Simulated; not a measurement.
# InHCl2O (charge +1): single-point calculation

The run: single-point calculation of InHCl2O, charge +1, multiplicity 2. Method and program: r2SCAN/def2-SVP, UKS, core potentials def2-SVP.

The run did not end well. The geometry is that of the parent species in another charge or spin state. The geometry comes from this level: PBE0-D4/def2-TZVP.

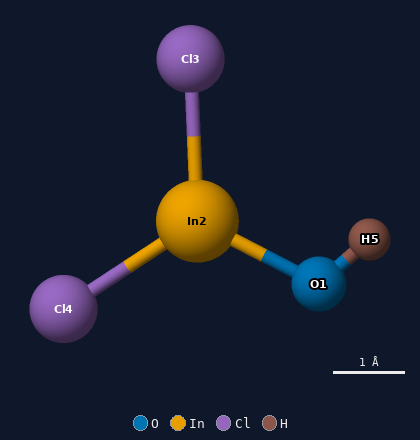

The structure as given in the input (ball-and-stick view, seen on its broad side; atoms are numbered from 1 in the order of the input). Sticks mark near contacts. Bond lengths as drawn: Cl–In 2.29 to 2.31 Å, H–O 0.96 Å and In–O 1.96 Å.

The input
```yaml
crystal:
  periodic: [false, false, false]
  atoms:
    - symbol: O
      position_ang: [-0.347800, 1.510200, -0.137200]
    - symbol: In
      position_ang: [-0.087900, -0.432900, -0.100800]
    - symbol: Cl
      position_ang: [1.722600, -1.320600, 1.019900]
    - symbol: Cl
      position_ang: [-1.580600, -1.801600, -1.170600]
    - symbol: H
      position_ang: [0.343600, 1.971200, 0.347200]
basis:
  gaussian: {orbitals: def2-SVP}
total_charge: 1
magnetization: {spin_polarized: true, initial_magnetization: 1}
hamiltonian: {xc: r2scan}
accuracy: high
output: {orbitals: {seedname: orbitals}}
```

Launched with:
```bash
dft run run.yaml --threads 1 --pin off --max-ram 3480MiB --events-out events.jsonl --progress --plain --runs-dir runs
```

What the program printed
```
Functional definition: r2SCAN
  name "r2SCAN"
  parameter k0 = 0.174
  parameter k1 = 0.065
  parameter a1 = 4.9479
  exchange = r2scan_x(k0 = k0, k1 = k1, a1 = a1)
  correlation = r2scan_c
1710 factors; integrals over basis functions are off by at most 8.7e-9 eV
mean field evaluation 1: about -32251.1507 eV, gradient 5.7e1 eV
mean field evaluation 2: about -32071.1554 eV, gradient 1.4e2 eV
mean field evaluation 4: about -32255.9267 eV, gradient 3.7e1 eV
mean field evaluation 8: about -32262.5472 eV, gradient 1.6e1 eV
mean field evaluation 16: about -32264.4265 eV, gradient 6.5e-1 eV
mean field evaluation 32: about -32264.4469 eV, gradient 1.5e-7 eV
mean field evaluation 64: about -32264.3984 eV, gradient 7.8e-1 eV
mean field evaluation 96: about -32264.4395 eV, gradient 1.7e-4 eV
```

What the run reported

```tsv
quantity	value
outcome	stopped at the time limit
hardware	1 thread of Arm Neoverse V2, 24 GiB of memory available, shared host
wall time	2.9 min
peak memory	0.46 GiB
```

Diagnosis

The run was cut off by its time limit, so the output is incomplete.
